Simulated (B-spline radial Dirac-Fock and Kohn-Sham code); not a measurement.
Hs⁵⁺, configuration [Rn] 5f14 6d3. The calculation used Thomson × f² and Klein–Nishina × S on Dirac–Fock densities, without anomalous dispersion (a radial B-spline solver).

Before looking at the plot, say what to expect. Its caption: Coherent and incoherent photon scattering cross sections against photon energy, computed at the marked points and joined by straight lines.

Coherent scattering falls from 6920 b at 1.00 keV to 9.13 b at 500 keV. Incoherent scattering is largest at 100 keV among the points computed (40.6 b), and it overtakes the coherent part between 100 keV and 500 keV.

The computed plot:

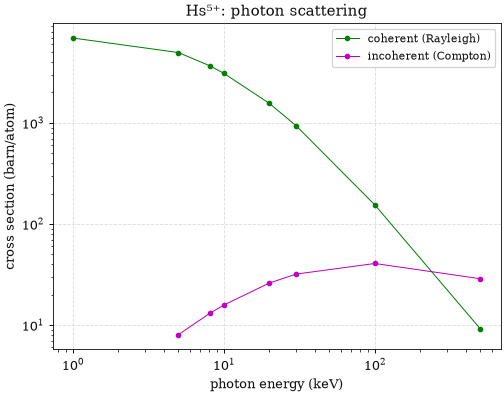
